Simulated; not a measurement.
**Geometry relaxation of LiO (charge +1)**

System: LiO (lithium oxide), charge +1.
Method: SVWN5/def2-TZVP, UKS.

The geometry was optimised with SVWN5/def2-TZVP. Figures and captions count atoms from 1; the log counts them from 0 in places.

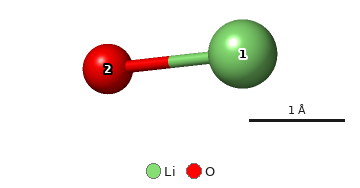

*The input geometry (ball-and-stick view, seen at a tilt; atoms are numbered from 1 in the order of the input). Sticks mark near contacts.*

The input
```yaml
crystal:
  periodic: [false, false, false]
  atoms:
    - {symbol: Li, position_ang: [0.000000, -0.000000, -0.054680]}
    - {symbol: O, position_ang: [-0.000000, 0.000000, 1.620480]}
basis:
  gaussian:
    orbitals: def2-TZVP
total_charge: 1
magnetization:
  spin_polarized: true
  initial_magnetization: 0
hamiltonian:
  xc: {name: SVWN5}
relax: {}
```

Machine: 1 thread of Arm Neoverse V1, 24 GiB of memory available, shared host.

Launch command:
```bash
dft run job.yaml --threads 1 --pin off --max-ram 3480MiB --events-out events.jsonl --progress --plain --runs-dir runs
```

What the program printed
```
The last accepted step is kept in runs//last_step.txt (removed where the run ends without a failure and the disk answers)
Functional definition: SVWN5
  name "SVWN5"
  exchange = slater_x
  correlation = vwn5_c
280 factors; their error is unknown
mean field evaluation 1: about -2212.8516 eV, gradient 4.6e1 eV
mean field evaluation 2: about -2210.0671 eV, gradient 5.3e1 eV
mean field evaluation 4: about -2219.4096 eV, gradient 1.0e1 eV
mean field evaluation 8: about -2218.3401 eV, gradient 1.0e1 eV
mean field evaluation 16: about -2219.6564 eV, gradient 2.0e-5 eV
mean field evaluation 32: about -2221.0871 eV, gradient 1.1e-1 eV
mean field evaluation 64: about -2219.6564 eV, gradient 9.6e-5 eV
mean field evaluation 96: about -2221.0457 eV, gradient 1.1e-1 eV
mean field evaluation 128: about -2218.9730 eV, gradient 2.4e0 eV
mean field -2221.54606303 eV, -81.6403119982 hartree, gradient 1.5e-5 eV, S^2 1.001140; 13 other end points of the search recorded, 0 dependent functions left out
the calculation of the forces begins
reference -2221.54608642 eV, -81.6403128578 hartree; 5, 5 occupied and 40, 40 virtual orbitals, 280 factors
relax step   1: F+E_penalty+E_count = -2221.54606303 eV  Δ(F+E_penalty+E_count) = +0.000e0 eV  max|allowed force component| = 2.556e0 eV/Å  Δτ_max = 0.0000 Å  (399 SCF iters, accepted)
these checks for a lower state are left out or cut short: starts, cluster_reference, orbital_swaps, neighbouring_geometries, increment
280 factors; their error is unknown
mean field -2221.73467409 eV, -81.6472433270 hartree, gradient 1.3e-5 eV, S^2 1.001142; 0 other end points of the search recorded, 0 dependent functions left out
the calculation of the forces begins
reference -2221.73469854 eV, -81.6472442256 hartree; 5, 5 occupied and 40, 40 virtual orbitals, 280 factors
relax step   2: F+E_penalty+E_count = -2221.73467409 eV  Δ(F+E_penalty+E_count) = -1.886e-1 eV  max|allowed force component| = 1.447e0 eV/Å  Δτ_max = 0.0481 Å  (25 SCF iters, accepted)
these checks for a lower state are left out or cut short: starts, cluster_reference, orbital_swaps, neighbouring_geometries, increment
280 factors; their error is unknown
mean field evaluation 160: about -2221.8569 eV, gradient 1.8e0 eV
mean field -2221.86872639 eV, -81.6521696579 hartree, gradient 1.3e-5 eV, S^2 1.001145; 0 other end points of the search recorded, 0 dependent functions left out
the calculation of the forces begins
reference -2221.86875246 eV, -81.6521706163 hartree; 5, 5 occupied and 40, 40 virtual orbitals, 280 factors
relax step   3: F+E_penalty+E_count = -2221.86872639 eV  Δ(F+E_penalty+E_count) = -1.341e-1 eV  max|allowed force component| = 4.429e-1 eV/Å  Δτ_max = 0.0756 Å  (25 SCF iters, accepted)
these checks for a lower state are left out or cut short: starts, cluster_reference, orbital_swaps, neighbouring_geometries, increment
280 factors; their error is unknown
mean field -2221.89292974 eV, -81.6530591147 hartree, gradient 1.3e-5 eV, S^2 1.001147; 0 other end points of the search recorded, 0 dependent functions left out
the calculation of the forces begins
reference -2221.89295822 eV, -81.6530601615 hartree; 5, 5 occupied and 40, 40 virtual orbitals, 280 factors
relax step   4: F+E_penalty+E_count = -2221.89292974 eV  Δ(F+E_penalty+E_count) = -2.420e-2 eV  max|allowed force component| = 8.268e-2 eV/Å  Δτ_max = 0.0842 Å  (25 SCF iters, accepted)
these checks for a lower state are left out or cut short: starts, cluster_reference, orbital_swaps, neighbouring_geometries, increment
280 factors; their error is unknown
mean field -2221.89454007 eV, -81.6531182934 hartree, gradient 1.4e-5 eV, S^2 1.001147; 0 other end points of the search recorded, 0 dependent functions left out
the calculation of the forces begins
reference -2221.89456790 eV, -81.6531193162 hartree; 5, 5 occupied and 40, 40 virtual orbitals, 280 factors
relax step   5: F+E_penalty+E_count = -2221.89454007 eV  Δ(F+E_penalty+E_count) = -1.610e-3 eV  max|allowed force component| = 5.196e-3 eV/Å  Δτ_max = 0.0200 Å  (26 SCF iters, accepted)
280 factors; their error is unknown
mean field evaluation 192: about -2219.7061 eV, gradient 1.1e1 eV
mean field evaluation 224: about -2221.3981 eV, gradient 2.8e-1 eV
mean field evaluation 256: about -2221.0666 eV, gradient 1.1e1 eV
mean field evaluation 288: about -2221.8654 eV, gradient 3.2e0 eV
mean field evaluation 320: about -2221.8724 eV, gradient 1.3e0 eV
```

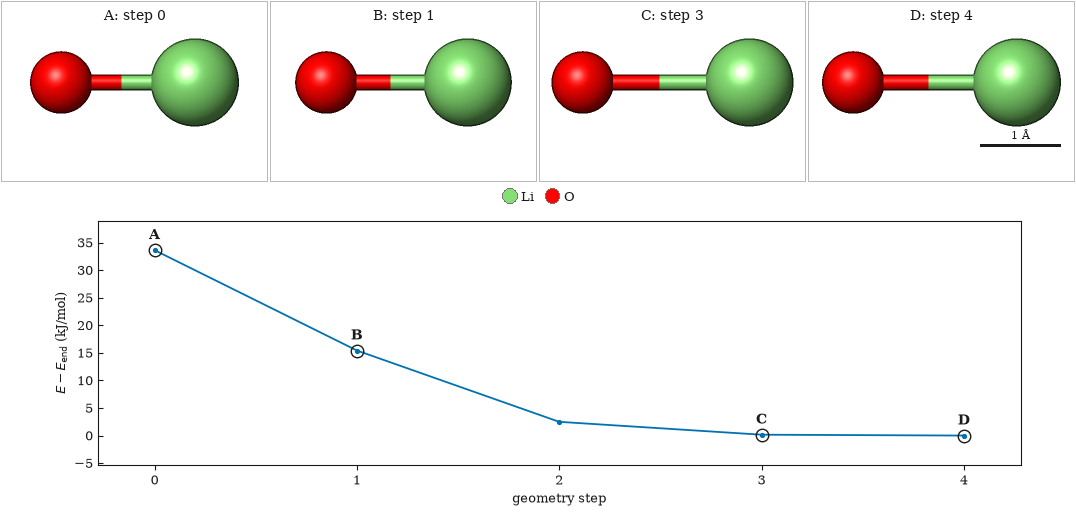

*Frames of the relaxation (ball-and-stick view, seen on its broad side) above the curves, on which the letters mark them (the first geometry is step 0 here and step 1 in the log).*

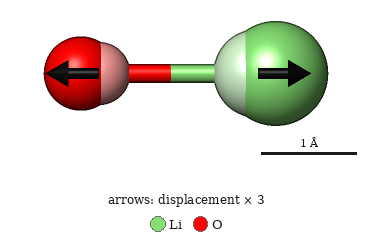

*Start (faint) and end (solid) with the displacements as black arrows, magnified 3 times (ball-and-stick view, seen on its broad side). The two geometries are laid on each other by the best rigid fit.*

After 4 geometry steps the energy has fallen by 33.6 kJ/mol. Largest force component: 2.6 eV/Å at the start, 0.0052 eV/Å at the end. The largest moves after the best rigid fit, 0.19 Å, are those of Li1 and O2. By element the largest moves are O 0.19 Å, Li 0.19 Å. Among the contacts that change: Li1–O2 1.675 → 2.051 Å. (Atoms are counted from 1 in the order of the input.)

```
mean field -2221.89454007 eV, -81.6531182934 hartree, gradient 1.4e-5 eV, S^2 1.001147; 13 other end points of the search recorded, 0 dependent functions left out
the calculation of the forces begins
reference -2221.89456790 eV, -81.6531193162 hartree; 5, 5 occupied and 40, 40 virtual orbitals, 280 factors
Total energy: -2221.89456790 eV, -81.6531193162 hartree
Atom 0 at     0.000000    -0.000000    -0.242541 Å, force     0.000000    -0.000000    -0.005196 eV/Å
Atom 1 at    -0.000000     0.000000     1.808341 Å, force    -0.000000     0.000000     0.005196 eV/Å
Dipole moment:     0.000000    -0.000000    -1.336183 e Å
```

Trajectory as extended XYZ (Å, eV, eV/Å), 5 frames, from step=1 to step=5
```
2
Properties=species:S:1:pos:R:3:forces:R:3 step=1 energy=-2221.54606
Li    0.0000    0.0000   -0.0547    0.0000   0.0000  -2.5556
O     0.0000    0.0000    1.6205    0.0000   0.0000   2.5556
2
Properties=species:S:1:pos:R:3:forces:R:3 step=2 energy=-2221.73467
Li    0.0000    0.0000   -0.1028    0.0000   0.0000  -1.4467
O     0.0000    0.0000    1.6686    0.0000   0.0000   1.4467
2
Properties=species:S:1:pos:R:3:forces:R:3 step=3 energy=-2221.86873
Li    0.0000    0.0000   -0.1783    0.0000   0.0000  -0.4429
O     0.0000    0.0000    1.7441    0.0000   0.0000   0.4429
2
Properties=species:S:1:pos:R:3:forces:R:3 step=4 energy=-2221.89293
Li    0.0000    0.0000   -0.2625    0.0000   0.0000   0.0827
O     0.0000    0.0000    1.8283    0.0000   0.0000  -0.0827
2
Properties=species:S:1:pos:R:3:forces:R:3 step=5 energy=-2221.89454
Li    0.0000    0.0000   -0.2425    0.0000   0.0000  -0.0052
O     0.0000    0.0000    1.8083    0.0000   0.0000   0.0052
```

Results in brief

| quantity | value |
| --- | --- |
| outcome | converged |
| total energy | −81.653119 hartree |
| basis functions | 45 |
| largest force | 0.005 eV/Å |
| ⟨S²⟩ | 1.001 |
| SCF solution under orbital rotations | stable |
| wall time | 6.9 s |
| peak memory | 0.096 GiB |

Notes

⟨S²⟩ is 1.00 against 0.00 for a pure state: the solution is spin-contaminated.
